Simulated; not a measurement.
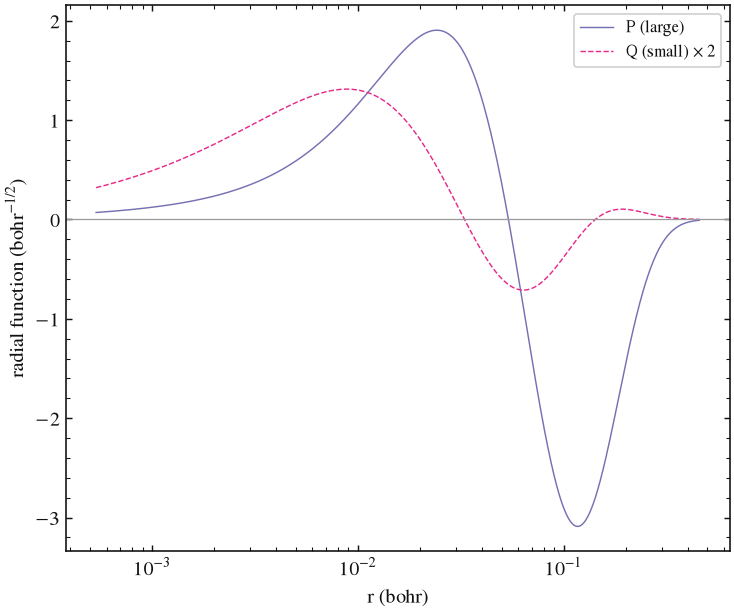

System: Pu⁸⁰⁺ (Z = 94, 14 electrons), configuration [Ne] 3s2 3p2 (3p1/2: 2). The calculation used the in-house radial solver at this level: Dirac Kohn-Sham, PBE, spin-unpolarised, spherical densities, finite nucleus.

```
Z 94
configuration [Ne] 3s2 3p2
relativity Dirac
functional pbe,pbe
spin unpolarised
j_filling energy
nucleus finite rms 5.8948 fm
c 137.035999084
```

The plot shows the large and small radial components of one occupied spinor.

### Which spinor (n, l, j) is it?

It is 3p1/2. The spinor has κ = 1: the large component has l = 1 and 1 radial node (r = 0.0539 bohr), the small one has l = 0. The small component carries 1.3 % of the norm; ⟨r⟩ = 0.124 bohr and the eigenvalue is −12.02 keV. The nodes of P give n − l − 1 and its extent picks the shell; Q has as many nodes as P for κ < 0 and one more for κ > 0.

The run behind this took 0.04 s on one thread (processor not recorded).
